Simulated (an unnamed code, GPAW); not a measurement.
# Work function of a 7-layer slab of Pt(111) at several levels, part 2 of 4

How far do functional and basis move the work function of a 7-layer slab of Pt(111)?

GPAW 26.7.0 and the unnamed code; unnamed-code plane waves; slab in vacuum with a dipole correction, relaxation (the session's first sound run).

So far: Starting point; Relaxation.

## (2) Relaxation (continued)

The electrostatic potential energy of an electron (with the applied field's), less the Fermi level, planar mean oscillates, so the rows of the table below give means over windows of 2.3 Å about each position, cut where the curve ends. Its maxima inside the range that stand out by 2 % of the span (Å: eV): 8.2: -0.453, 10.3: -0.618, 12.6: -0.0509, 15.1: -0.0874, 17.4: 0.00484, 19.7: 0.488. Its minima: 7.0: -24.1, 9.2: -24.2, 11.5: -24.3, 13.8: -24.2, 16.2: -24.2, 18.5: -24.3, 20.8: -24.1.

The electrostatic potential energy of an electron (with the applied field's), less the Fermi level, planar mean by z; means over each step:

```csv
z (Å),"electrostatic potential energy of an electron (with the applied field's), less the Fermi level, planar mean (eV)"
1.15,5.66
3.45,5.64
5.75,-1.87
8.05,-12.3
10.35,-12.5
12.65,-11.7
14.95,-11.7
17.25,-11.6
19.55,-11.2
21.85,-4.91
24.15,5.68
26.45,5.71
```

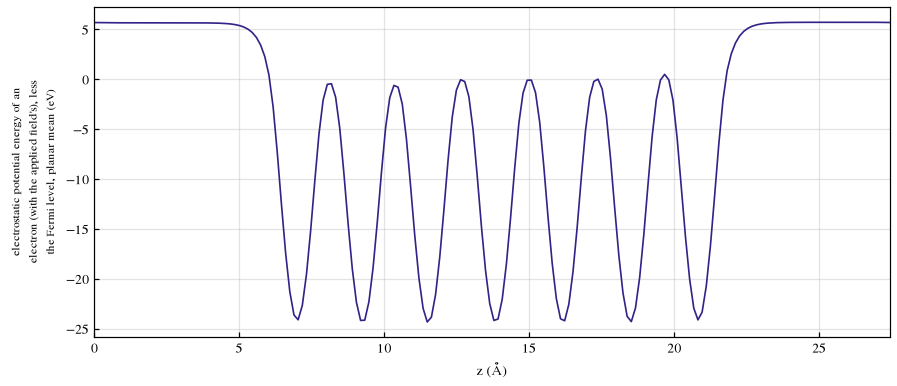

Electrostatic potential energy of an electron (with the applied field's), less the Fermi level, planar mean, plotted against z.

The valence density, planar mean oscillates, so the rows of the table below give means over windows of 2.3 Å about each position, cut where the curve ends. Its maxima inside the range that stand out by 2 % of the span (Å: e/Å³): 7.0: 2.32, 9.2: 2.31, 11.5: 2.34, 13.8: 2.32, 16.2: 2.32, 18.5: 2.32, 20.8: 2.31. Its minima: 8.2: 0.327, 10.3: 0.327, 12.6: 0.299, 15.1: 0.302, 17.4: 0.298, 19.7: 0.286.

Table of valence density, planar mean by z; means over each step:

| z (Å) | valence density, planar mean (e/Å³) |
| --- | --- |
| 1.15 | 0 |
| 3.45 | 5.9e-4 |
| 5.75 | 0.489 |
| 8.05 | 1.21 |
| 10.35 | 1.21 |
| 12.65 | 1.15 |
| 14.95 | 1.15 |
| 17.25 | 1.15 |
| 19.55 | 1.13 |
| 21.85 | 0.730 |
| 24.15 | 0.00116 |
| 26.45 | 0 |

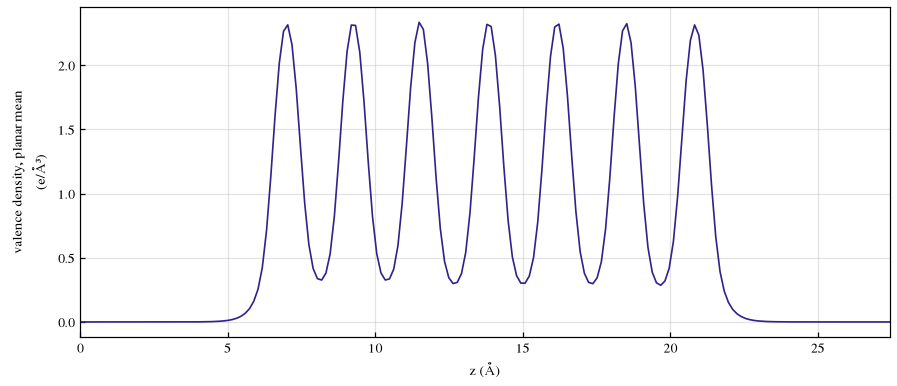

Valence density, planar mean against z.

The relaxation lowered the energy of the cell by 0.0568 eV.

## (3) The slab's potential

With the geometry fixed, the planar mean of the potential gives the vacuum level on each side.

This step: GPAW, PAW setups; slab in vacuum (GPAW 26.7.0).

File run.py:

```python
import json
import numpy as np
from ase import Atoms
from gpaw import GPAW, PW

slab = Atoms(
    ['Pt', 'Pt', 'Pt', 'Pt', 'Pt', 'Pt', 'Pt'],
    positions=[
        [0.00000, 0.00000, 7.00000],
        [1.38593, 0.80017, 9.26321],
        [2.77186, 1.60033, 11.52643],
        [0.00000, 0.00000, 13.85008],
        [1.38593, 0.80017, 16.17456],
        [2.77186, 1.60033, 18.49731],
        [0.00000, 0.00000, 20.84480]],
    cell=[[2.77186, 0.0, 0.0], [1.38593, 2.4005, 0.0], [0.0, 0.0, 27.57928]],
    pbc=[True, True, False])

slab.calc = GPAW(mode=PW(400), xc='PBE', kpts={'size': (13, 13, 1), 'gamma': True},
                 occupations={'name': 'fermi-dirac', 'width': 0.1}, nbands='160%',
                 convergence={'density': 1e-05}, maxiter=200,
                 poissonsolver={'dipolelayer': 'xy'},
                 symmetry={'tolerance': 1e-3}, txt='slab.txt')
result = {}
energy = slab.get_potential_energy()
fermi = slab.calc.get_fermi_level()
v = slab.calc.get_electrostatic_potential().mean((0, 1)) - fermi
n = slab.calc.get_pseudo_density().mean((0, 1))
L = slab.cell[2, 2]
z = np.arange(len(v)) * L / len(v)
low, high = slab.positions[:, 2].min(), slab.positions[:, 2].max()
below, above = np.interp([low - 4.8, high + 4.8], z, v)
slopes = [np.interp(x, z, np.gradient(v, z)) for x in (low - 4.8, high + 4.8)]
eps = np.array([[slab.calc.get_eigenvalues(k, s) for k in range(len(slab.calc.get_ibz_k_points()))]
                for s in range(slab.calc.get_number_of_spins())]) - fermi
top, bottom = eps[eps < 0].max(), eps[eps > 0].min()
dipole = slab.get_dipole_moment()[2]
print(f'energy {energy:.4f} eV, Fermi level {fermi:.4f} eV, dipole {dipole:.5f} e A')
print(f'potential 4.8 A off the faces, from the Fermi level: lower {below:.4f} eV, upper {above:.4f} eV')
print(f'slope of the potential there: lower {slopes[0]:.5f}, upper {slopes[1]:.5f} eV/A')
print(f'nearest levels on the mesh: {top:.4f} and {bottom:.4f} eV')
print('magnetic moment', round(slab.get_magnetic_moment(), 3))
result.update(energy=energy, fermi=fermi, dipole=dipole, below=below, above=above, slopes=slopes, edges=[top, bottom],
              z=z.tolist(), v=v.tolist(), n=n.tolist(), positions=slab.positions.tolist(),
              forces=slab.get_forces(apply_constraint=False).tolist(), moments=slab.get_magnetic_moments().tolist())
json.dump(result, open('result.json', 'w'))
```

On the command line:

```bash
> OMP_NUM_THREADS=1 OPENBLAS_NUM_THREADS=1 python run.py
```

Numbers of over 12 decimals in the logs are rounded to 6 here.

The program printed:

```text
energy -43.5842 eV, Fermi level 4.5231 eV, dipole -0.00177 e A
potential 4.8 A off the faces, from the Fermi level: lower 5.6317 eV, upper 5.6822 eV
slope of the potential there: lower -0.00036, upper 0.00025 eV/A
nearest levels on the mesh: -0.0070 and 0.0113 eV
magnetic moment 0.0
```

Numbers from this step:

| Item | Value |
| --- | --- |
| dipole along the normal | -0.001768 e·Å |
| levels nearest the Fermi level on the mesh | -0.006993, 0.01134 eV from the Fermi level |
| upper work function | 5.682 eV |
| lower work function | 5.632 eV |

The electrostatic potential energy of an electron (without an applied field's), less the Fermi level, planar mean oscillates, so the rows of the table below give means over windows of 2.37 Å about each position, cut where the curve ends. Its maxima inside the range that stand out by 2 % of the span (Å: eV): 8.1: -0.327, 10.3: -0.568, 12.7: 0.0464, 15.0: 0.0539, 17.3: 0.0975, 19.7: 0.505. Its minima: 7.0: -27.0, 9.3: -27.2, 11.5: -27.2, 13.9: -27.0, 16.2: -27.1, 18.5: -27.0, 20.8: -26.7.

The electrostatic potential energy of an electron (without an applied field's), less the Fermi level, planar mean by z; means over each step:

| z (Å) | electrostatic potential energy of an electron (without an applied field's), less the Fermi level, planar mean (eV) |
| --- | --- |
| 1.19 | 5.63 |
| 3.56 | 5.61 |
| 5.93 | -4.32 |
| 8.29 | -12.6 |
| 10.67 | -12.6 |
| 13.04 | -11.8 |
| 15.41 | -11.8 |
| 17.77 | -11.7 |
| 20.14 | -11.2 |
| 22.52 | 2.77 |
| 24.89 | 5.68 |
| 27.25 | 5.68 |

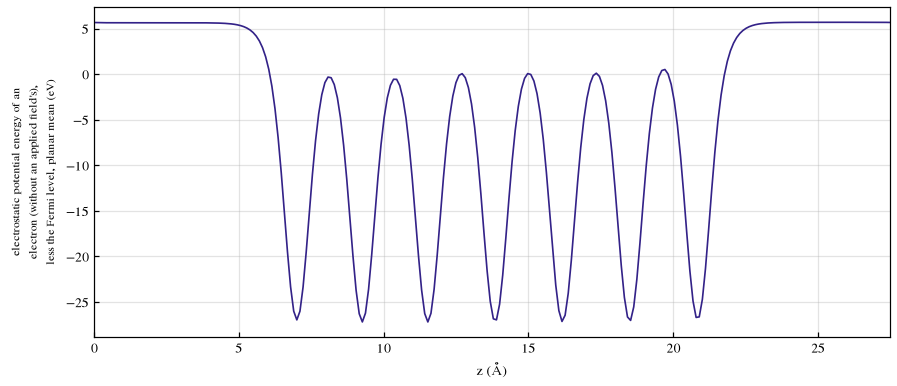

Electrostatic potential energy of an electron (without an applied field's), less the Fermi level, planar mean against z.

The pseudo valence density, planar mean oscillates, so the rows of the table below give means over windows of 2.37 Å about each position, cut where the curve ends. Its maxima inside the range that stand out by 2 % of the span (Å: e/Å³): 6.9: 2.28, 9.3: 2.42, 11.4: 2.29, 13.8: 2.38, 16.2: 2.41, 18.5: 2.40, 20.9: 2.36. Its minima: 8.2: 0.323, 10.3: 0.323, 12.7: 0.295, 15.1: 0.299, 17.2: 0.304, 19.6: 0.286.

Table of pseudo valence density, planar mean by z; means over each step:

```csv
z (Å),"pseudo valence density, planar mean (e/Å³)"
1.19,0
3.56,8.6e-4
5.93,0.613
8.29,1.11
10.67,1.09
13.04,1.04
15.41,1.04
17.77,1.04
20.14,1.02
22.52,0.145
24.89,1.6e-4
```

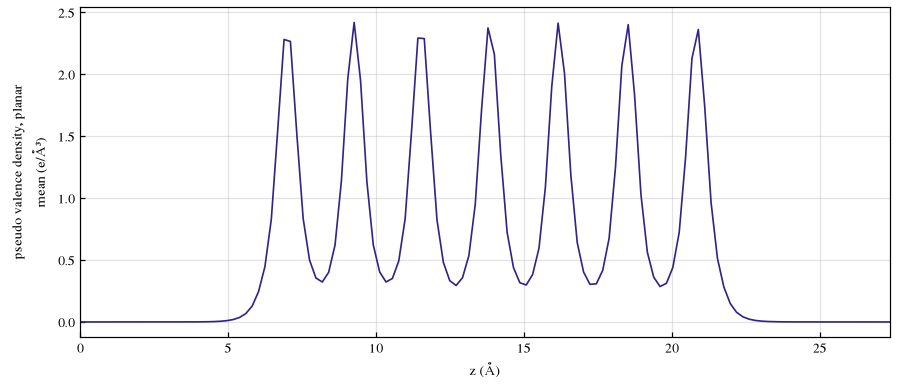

Pseudo valence density, planar mean against z.

Force by atom:

```
atom  x (eV/Å)  y (eV/Å)  z (eV/Å)   size
 Pt1     0.000     0.000    -0.527  0.527
 Pt2     0.000     0.000     0.161  0.161
 Pt3     0.000     0.000     0.373  0.373
 Pt4     0.000     0.000     0.002  0.002
 Pt5     0.000     0.000    -0.001  0.001
 Pt6     0.000     0.000     0.008  0.008
 Pt7     0.000     0.000    -0.015  0.015
```

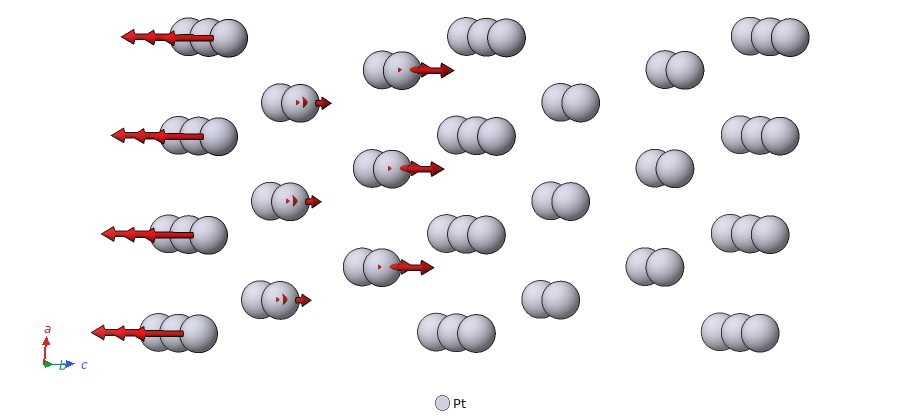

Force as arrows, the longest 0.527 eV/Å. 3×2×1 cells are drawn. Some periodic images of atoms are drawn too.

The potential is flat to 3.6e-4 eV/Å where it is read, so the vacuum is wide enough. The geometry is the other program's minimum; here the largest force on a free atom is 0.015 eV/Å.

## (4) Self-consistent run: xc = "vdW-DF2"

The same geometry under vdW-DF2, to see how far the functional moves the levels against the vacuum (the van der Waals functionals take revPBE setups).

run.py, as its differences from that of step 3:

```diff
@@ -18,3 +18,3 @@
 
-slab.calc = GPAW(mode=PW(400), xc='PBE', kpts={'size': (13, 13, 1), 'gamma': True},
+slab.calc = GPAW(mode=PW(400), xc='vdW-DF2', kpts={'size': (13, 13, 1), 'gamma': True},
                  occupations={'name': 'fermi-dirac', 'width': 0.1}, nbands='160%',
```

The program printed:

```text
energy -1146.9547 eV, Fermi level 4.5828 eV, dipole -0.00171 e A
potential 4.8 A off the faces, from the Fermi level: lower 5.8854 eV, upper 5.9343 eV
slope of the potential there: lower -0.00083, upper 0.00072 eV/A
nearest levels on the mesh: -0.0031 and 0.0037 eV
magnetic moment 0.0
```

This step gave:

| Quantity | Value |
| --- | --- |
| dipole along the normal | -0.001708 e·Å |
| levels nearest the Fermi level on the mesh | -0.003112, 0.003729 eV from the Fermi level |
| upper work function | 5.934 eV |
| lower work function | 5.885 eV |

The electrostatic potential energy of an electron (without an applied field's), less the Fermi level, planar mean oscillates, so the rows of the table below give means over windows of 2.37 Å about each position, cut where the curve ends. Its maxima inside the range that stand out by 2 % of the span (Å: eV): 8.1: -0.800, 10.3: -1.03, 12.7: -0.420, 15.0: -0.412, 17.3: -0.371, 19.7: 0.0280. Its minima: 7.0: -27.1, 9.3: -27.3, 11.5: -27.3, 13.9: -27.1, 16.2: -27.2, 18.5: -27.1, 20.8: -26.8.

The electrostatic potential energy of an electron (without an applied field's), less the Fermi level, planar mean by z; means over each step:

```
z (Å)  electrostatic potential energy of an electron (without an applied field's), less the Fermi level, planar mean (eV)
 1.19                                                                                                                5.89
 3.56                                                                                                                5.86
 5.93                                                                                                               -4.32
 8.29                                                                                                               -12.9
10.67                                                                                                               -12.8
13.04                                                                                                               -12.1
15.41                                                                                                               -12.0
17.77                                                                                                               -12.0
20.14                                                                                                               -11.5
22.52                                                                                                                2.85
24.89                                                                                                                5.93
27.25                                                                                                                5.93
```

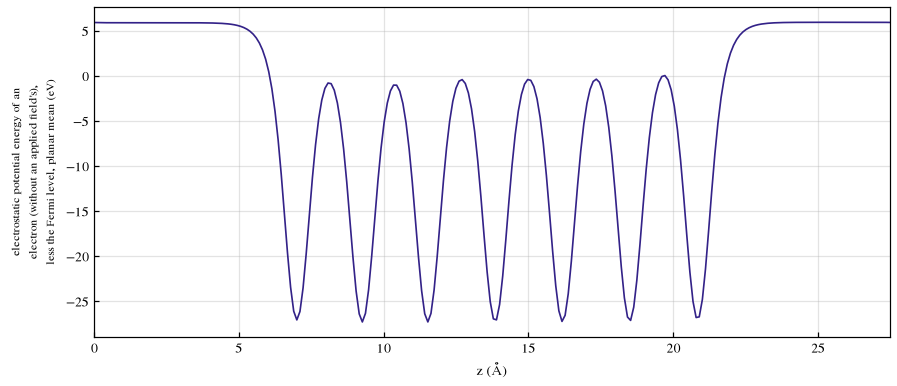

Electrostatic potential energy of an electron (without an applied field's), less the Fermi level, planar mean, plotted against z.

The pseudo valence density, planar mean oscillates, so the rows of the table below give means over windows of 2.37 Å about each position, cut where the curve ends. Its maxima inside the range that stand out by 2 % of the span (Å: e/Å³): 6.9: 2.29, 9.3: 2.43, 11.4: 2.30, 13.8: 2.38, 16.2: 2.42, 18.5: 2.41, 20.9: 2.37. Its minima: 8.2: 0.314, 10.3: 0.314, 12.7: 0.286, 15.1: 0.290, 17.2: 0.296, 19.6: 0.278.

The pseudo valence density, planar mean by z; means over each step:

```csv
z (Å),"pseudo valence density, planar mean (e/Å³)"
1.19,2.8e-6
3.56,0.00108
5.93,0.613
8.29,1.11
10.67,1.09
13.04,1.04
15.41,1.04
17.77,1.04
20.14,1.02
22.52,0.145
24.89,2.2e-4
```

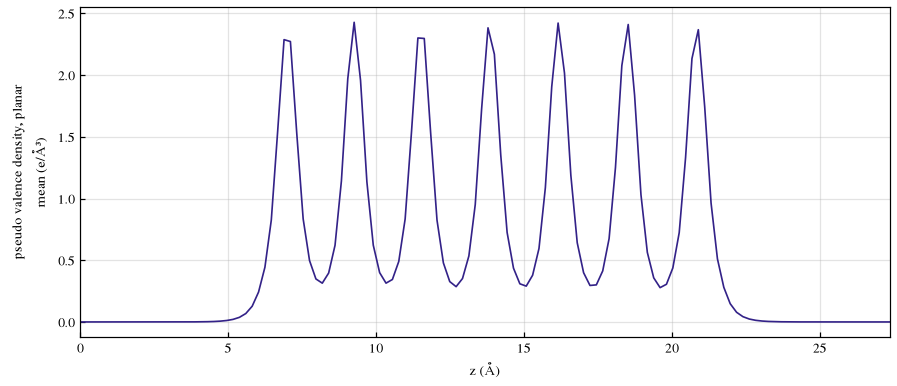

Pseudo valence density, planar mean against z.

Force by atom:

```
atom  x (eV/Å)  y (eV/Å)  z (eV/Å)  size
 Pt1      0.00      0.00     -1.82  1.82
 Pt2      0.00      0.00      0.15  0.15
 Pt3      0.00      0.00      0.45  0.45
 Pt4      0.00      0.00      0.00  0.00
 Pt5      0.00      0.00      0.00  0.00
 Pt6      0.00      0.00      0.05  0.05
 Pt7      0.00      0.00      1.17  1.17
```

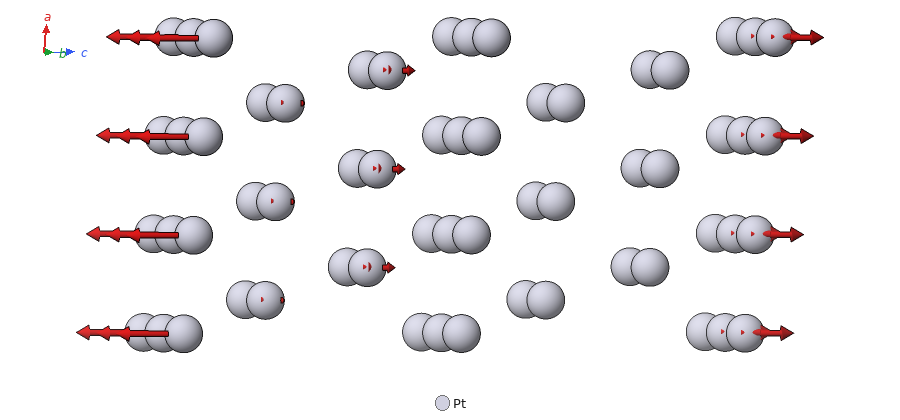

Force as arrows, the longest 1.82 eV/Å. 3×2×1 cells are drawn. Some periodic images of atoms are drawn too.

The upper face's work function is 5.934 eV, against 5.682 eV in the first plane-wave PBE run at this geometry.

## (5) Self-consistent run: xc = "LDA"

The same geometry under LDA, to see how far the functional moves the levels against the vacuum.

run.py, as its differences from that of step 4:

```diff
@@ -18,3 +18,3 @@
 
-slab.calc = GPAW(mode=PW(400), xc='vdW-DF2', kpts={'size': (13, 13, 1), 'gamma': True},
+slab.calc = GPAW(mode=PW(400), xc='LDA', kpts={'size': (13, 13, 1), 'gamma': True},
                  occupations={'name': 'fermi-dirac', 'width': 0.1}, nbands='160%',
```

The program printed:

```text
energy -53.1700 eV, Fermi level 4.1603 eV, dipole -0.00183 e A
potential 4.8 A off the faces, from the Fermi level: lower 6.0171 eV, upper 6.0694 eV
slope of the potential there: lower -0.00026, upper 0.00015 eV/A
nearest levels on the mesh: -0.0048 and 0.0093 eV
magnetic moment 0.0
```

This step gave:

```yaml
dipole_along_the_normal: -0.001831 e·Å
levels_nearest_the_fermi_level_on_the_mesh: -0.004778, 0.009330 eV from the Fermi level
upper_work_function: 6.069 eV
lower_work_function: 6.017 eV
```

The electrostatic potential energy of an electron (without an applied field's), less the Fermi level, planar mean oscillates, so the rows of the table below give means over windows of 2.37 Å about each position, cut where the curve ends. Its maxima inside the range that stand out by 2 % of the span (Å: eV): 8.1: 0.0706, 10.3: -0.175, 12.7: 0.438, 15.0: 0.446, 17.3: 0.491, 19.7: 0.902. Its minima: 7.0: -26.7, 9.3: -26.9, 11.5: -26.9, 13.9: -26.7, 16.2: -26.8, 18.5: -26.7, 20.8: -26.4.

Electrostatic potential energy of an electron (without an applied field's), less the Fermi level, planar mean against z; means over each step:

```
z (Å)  electrostatic potential energy of an electron (without an applied field's), less the Fermi level, planar mean (eV)
 1.19                                                                                                                6.02
 3.56                                                                                                                6.00
 5.93                                                                                                               -3.97
 8.29                                                                                                               -12.2
10.67                                                                                                               -12.2
13.04                                                                                                               -11.5
15.41                                                                                                               -11.4
17.77                                                                                                               -11.3
20.14                                                                                                               -10.9
22.52                                                                                                                3.14
24.89                                                                                                                6.07
27.25                                                                                                                6.07
```

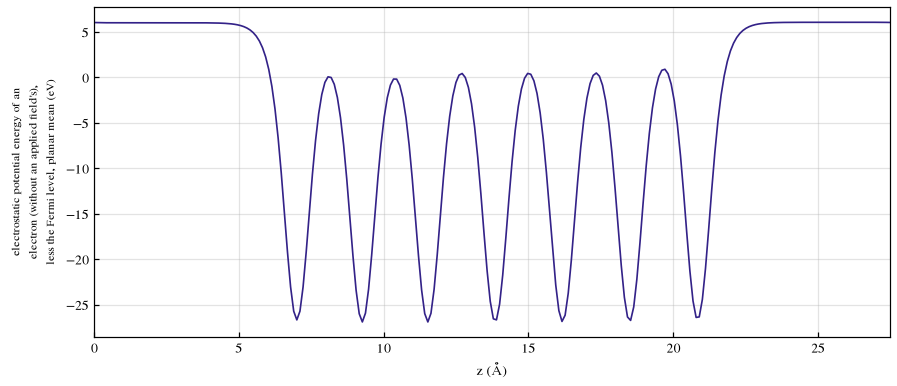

Electrostatic potential energy of an electron (without an applied field's), less the Fermi level, planar mean, plotted against z.

The upper face's work function is 6.069 eV, against 5.682 eV in the first plane-wave PBE run at this geometry.

## (6) Self-consistent run: xc = "revPBE"

The same geometry under revPBE, to see how far the functional moves the levels against the vacuum.

run.py, as its differences from that of step 5:

```diff
@@ -18,3 +18,3 @@
 
-slab.calc = GPAW(mode=PW(400), xc='LDA', kpts={'size': (13, 13, 1), 'gamma': True},
+slab.calc = GPAW(mode=PW(400), xc='revPBE', kpts={'size': (13, 13, 1), 'gamma': True},
                  occupations={'name': 'fermi-dirac', 'width': 0.1}, nbands='160%',
```

The program printed:

```text
energy -40.0074 eV, Fermi level 4.6126 eV, dipole -0.00176 e A
potential 4.8 A off the faces, from the Fermi level: lower 5.4895 eV, upper 5.5397 eV
slope of the potential there: lower -0.00033, upper 0.00038 eV/A
nearest levels on the mesh: -0.0067 and 0.0106 eV
magnetic moment 0.0
```

This step gave:

| Property | Result |
| --- | --- |
| dipole along the normal | -0.001763 e·Å |
| levels nearest the Fermi level on the mesh | -0.006722, 0.01061 eV from the Fermi level |
| upper work function | 5.540 eV |
| lower work function | 5.489 eV |

The electrostatic potential energy of an electron (without an applied field's), less the Fermi level, planar mean oscillates, so the rows of the table below give means over windows of 2.37 Å about each position, cut where the curve ends. Its maxima inside the range that stand out by 2 % of the span (Å: eV): 8.1: -0.399, 10.3: -0.638, 12.7: -0.0248, 15.0: -0.0177, 17.3: 0.0257, 19.7: 0.431. Its minima: 7.0: -27.0, 9.3: -27.2, 11.5: -27.2, 13.9: -27.0, 16.2: -27.2, 18.5: -27.1, 20.8: -26.7.

The electrostatic potential energy of an electron (without an applied field's), less the Fermi level, planar mean by z; means over each step:

| z (Å) | electrostatic potential energy of an electron (without an applied field's), less the Fermi level, planar mean (eV) |
| --- | --- |
| 1.19 | 5.49 |
| 3.56 | 5.47 |
| 5.93 | -4.41 |
| 8.29 | -12.6 |
| 10.67 | -12.6 |
| 13.04 | -11.9 |
| 15.41 | -11.8 |
| 17.77 | -11.7 |
| 20.14 | -11.3 |
| 22.52 | 2.65 |
| 24.89 | 5.54 |
| 27.25 | 5.54 |

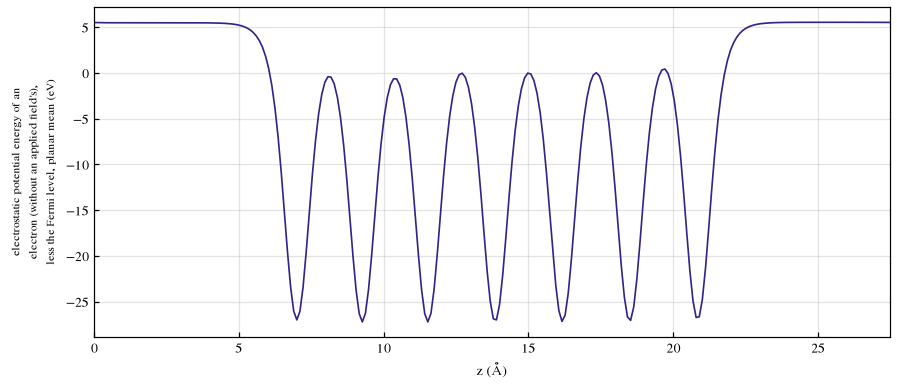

Electrostatic potential energy of an electron (without an applied field's), less the Fermi level, planar mean, plotted against z.

The upper face's work function is 5.540 eV, against 5.682 eV in the first plane-wave PBE run at this geometry.

[end of part 2 of 4]

[Logs are printed without paths, hosts, clocks, repeated set-up lines and the standing remarks that a program may print on its own settings, such as how far it seeks lower states.]

[Hosts, paths, dates, database ids (printed as entryN), source tags and the programs' standing remarks are cut or masked in the printed files.]
